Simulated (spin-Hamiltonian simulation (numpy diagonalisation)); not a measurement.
# Energy levels of an arsenic-centred radical in a magnetic field

Levels of a spin Hamiltonian for an arsenic-centred radical with the field along z. Spin S = 1/2; g = 2.0220, 2.0254 and 2.0259 along x, y and z; A⊥(⁷⁵As) = 2093 MHz and A∥(⁷⁵As) = 2531 MHz.

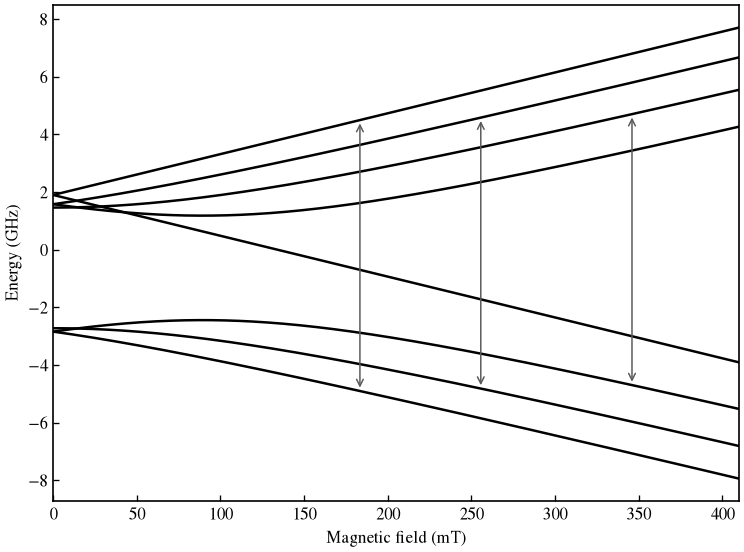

The diagram has 8 levels: 2S + 1 = 2 for the electron spin times 2I + 1 = 4 for the ⁷⁵As nucleus. At zero field they fall into five groups between 0 and 4740 MHz above the lowest. The splitting comes from the hyperfine coupling alone. Arrows mark the allowed transitions at 9.4 GHz: 183.4 mT, 255.6 mT and 346.0 mT. Towards strong fields the slopes approach ±g μ_B/2h = ±14.2 GHz/T.

Values given without a source come from calculations.
